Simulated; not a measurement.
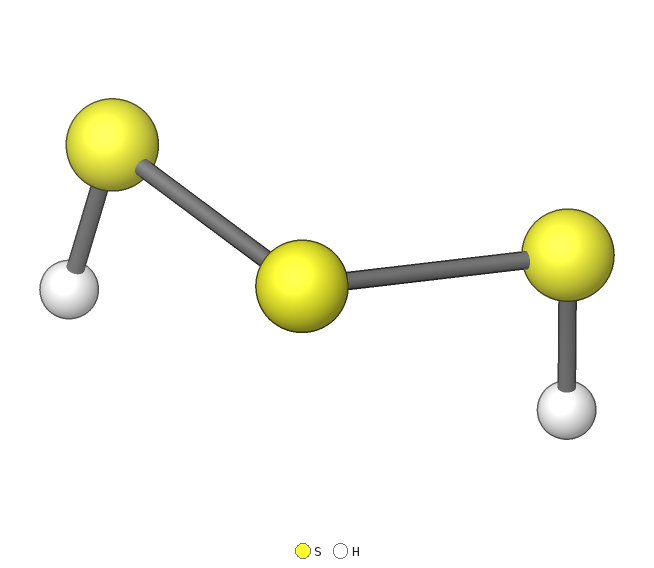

The geometry was computed by an optimisation with PBE0-D4/def2-TZVP. No frequency run is at hand to confirm it as a minimum. Properties computed with RKS PBE0-D4/def2-TZVPP.

What does the calculation give?

The species is H2S3 (`SSS`).
- HOMO energy (Kohn–Sham orbital): −7.46 eV
- LUMO energy (Kohn–Sham orbital): −1.24 eV
- HOMO–LUMO gap: 6.21 eV

Timing: the PBE0-D4/def2-TZVPP run behind this (5 atoms in its input) took 2 s of wall time on 2 threads of Arm Neoverse V2. The host was shared, so the time is rough. The program was a development build.
